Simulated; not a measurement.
# Electrostatic potential of CrCl₃ bilayer

CrCl₃ bilayer between vacuum on both sides (PBE+U-D4, 12 × 12 k-points in the plane). The curve is the electrostatic potential energy of an electron, averaged over planes parallel to the surface; zero is the valence edge.

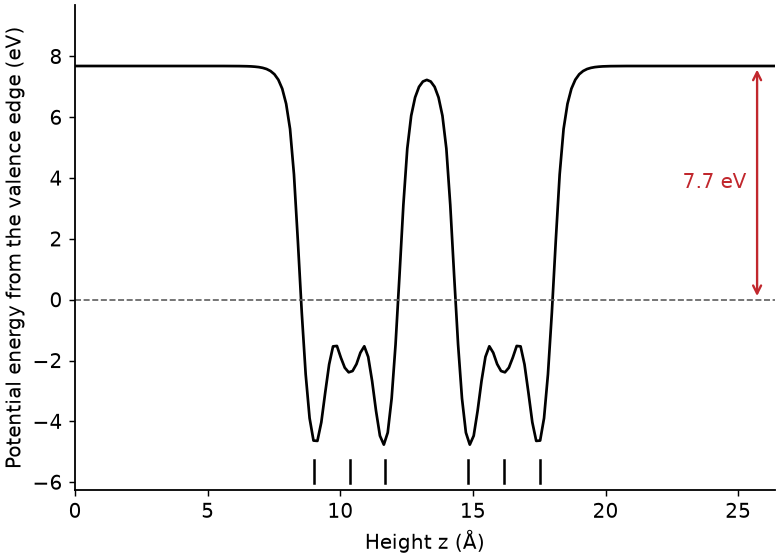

Away from the layers the potential is flat, and its height above the valence edge is the ionisation energy: 7.7 eV on both faces. The ticks at the foot mark the six atomic layers, 8.5 Å from the first to the last. Near the atoms the curve depends on how their cores are smoothed; only its flat parts count here. PBE puts the valence edge too high as a rule, so measured ionisation energies tend to be larger. The sheet is a model: the run doesn't tell whether it can be made.

Unless a measurement is named, the values are calculated.

Measured cost: 7.5 min on 4 threads of Arm Neoverse V1, shared host (SCF, bands and DOS, PBE+U-D4, spin-polarised, CrCl3, 16 atoms, k-mesh 12×12×1, cutoff 420 eV).
